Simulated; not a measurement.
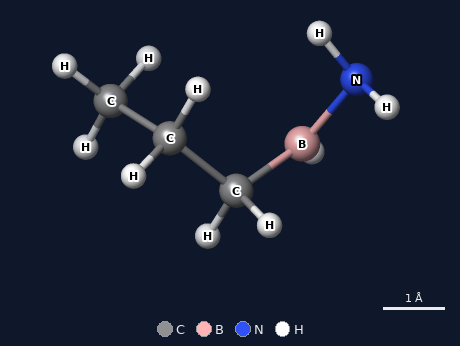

C₃H₁₀BN (coarse preliminary run), before the relaxation. The picture is a ball-and-stick view, seen face on.

The start comes from a force field.

All numbers below come from RKS PBE-D4/def2-SVP.

Input
```yaml
crystal:
  periodic: [false, false, false]
  atoms:
    - {symbol: C, position_ang: [-0.487100, -1.819200, 0.037800]}
    - {symbol: C, position_ang: [0.598200, -0.825500, 0.397800]}
    - {symbol: C, position_ang: [0.752700, 0.308700, -0.638600]}
    - {symbol: B, position_ang: [-0.357700, 1.357300, -0.646300]}
    - {symbol: N, position_ang: [-0.747000, 2.199100, 0.555800]}
    - {symbol: H, position_ang: [-0.364400, -2.189300, -0.984700]}
    - {symbol: H, position_ang: [-0.553300, -2.602000, 0.766300]}
    - {symbol: H, position_ang: [-1.471800, -1.225700, 0.031600]}
    - {symbol: H, position_ang: [1.548900, -1.392300, 0.487000]}
    - {symbol: H, position_ang: [0.425600, -0.402800, 1.436200]}
    - {symbol: H, position_ang: [0.898500, -0.123000, -1.620400]}
    - {symbol: H, position_ang: [1.731200, 0.876500, -0.363100]}
    - {symbol: H, position_ang: [-1.099500, 1.525200, -1.653000]}
    - {symbol: H, position_ang: [0.104900, 2.712800, 0.860700]}
    - {symbol: H, position_ang: [-1.001100, 1.549500, 1.362200]}
basis:
  gaussian: {orbitals: def2-SVP}
hamiltonian: {xc: pbe, dispersion: d4}
relax: {f_tol: 0.03, max_steps: 200}
```

Launched with:
```bash
dft run in.yaml --threads 4 --pin off --events-out ev --progress --plain --max-ram 10444MiB
```

> Where does the relaxation end?

After 32 accepted moves (34 points after the start) the energy has fallen by 153.7 kJ/mol. The largest force component goes from 2.3 to 0.021 eV/Å. The line search rejected the trial steps at points 17, 27 of the run, counted from 0. The forces were under the threshold at step 22 (counted from 0), but the run went on from there. H15 moves most after the best rigid fit: 1.97 Å. Largest moves by element: H 1.97 Å, N 0.59 Å, B 0.56 Å, C 0.36 Å. Among the contacts that change: B4–N5 1.518 → 1.402 Å, C3–B4 1.527 → 1.585 Å, C3–H12 1.164 → 1.114 Å, N5–H15 1.066 → 1.020 Å. Bond angles that change, for instance: B4–N5–H14 107.2° → 123.2°, B4–N5–H15 108.8° → 123.3°, H14–N5–H15 105.9° → 113.4°. Among other motions, groups turn about C3–B4 by about 65°.

History of the run:

| step | E − E(0), kJ/mol | largest force component, eV/Å | note |
| --- | --- | --- | --- |
| 0 | 0.00 | 2.2594 |  |
| 1 | -21.55 | 1.2855 |  |
| 2 | -34.43 | 1.0129 |  |
| 3 | -54.30 | 1.0817 |  |
| 4 | -74.87 | 1.7365 |  |
| 5 | -100.95 | 2.5890 |  |
| 6 | -124.32 | 1.3431 |  |
| 7 | -135.61 | 1.0199 |  |
| 8 | -144.04 | 1.3951 |  |
| 9 | -145.45 | 0.6832 |  |
| 10 | -148.88 | 0.3870 |  |
| 11 | -151.02 | 0.1561 |  |
| 13 | -151.39 | 0.0401 |  |
| 14 | -151.45 | 0.0599 |  |
| 15 | -151.50 | 0.1105 |  |
| 16 | -151.59 | 0.1303 |  |
| 18 | -151.80 | 0.1260 |  |
| 19 | -151.86 | 0.1960 |  |
| 20 | -152.14 | 0.2087 |  |
| 21 | -152.31 | 0.1517 |  |
| 23 | -152.89 | 0.1194 |  |
| 24 | -153.08 | 0.0923 |  |
| 25 | -153.31 | 0.0719 |  |
| 26 | -153.44 | 0.0779 |  |
| 28 | -153.54 | 0.0591 |  |
| 29 | -153.60 | 0.0659 |  |
| 30 | -153.64 | 0.0936 |  |
| 31 | -153.67 | 0.0500 |  |
| 33 | -153.70 | 0.0254 |  |
| 34 | -153.71 | 0.0206 |  |

The structure at the end:

```xyz
15

C    -0.4235   -1.9995   -0.1870
C     0.6300   -1.0642    0.4118
C     0.7238    0.3134   -0.2806
B    -0.5473    1.2488   -0.1319
N    -0.4285    2.5904    0.2572
H    -0.2237   -2.1895   -1.2631
H    -0.4341   -2.9819    0.3282
H    -1.4433   -1.5707   -0.1152
H     1.6221   -1.5659    0.3673
H     0.4225   -0.9213    1.4960
H     0.8774    0.1440   -1.3741
H     1.6402    0.8435    0.0655
H    -1.6794    0.8464   -0.3606
H     0.4668    3.0338    0.4746
H    -1.2250    3.2222    0.3411
```

The end point in the same view:

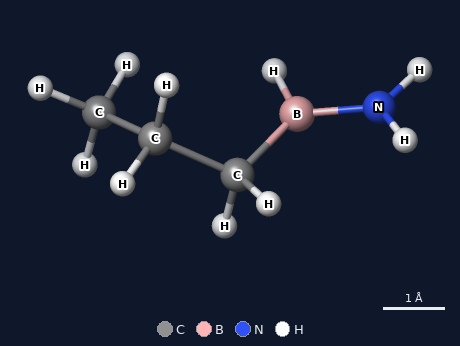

Run time: the run behind this (15 atoms in its input) took 37 s of wall time on 4 threads of Arm Neoverse V2. The host was shared, and the program was a development build.
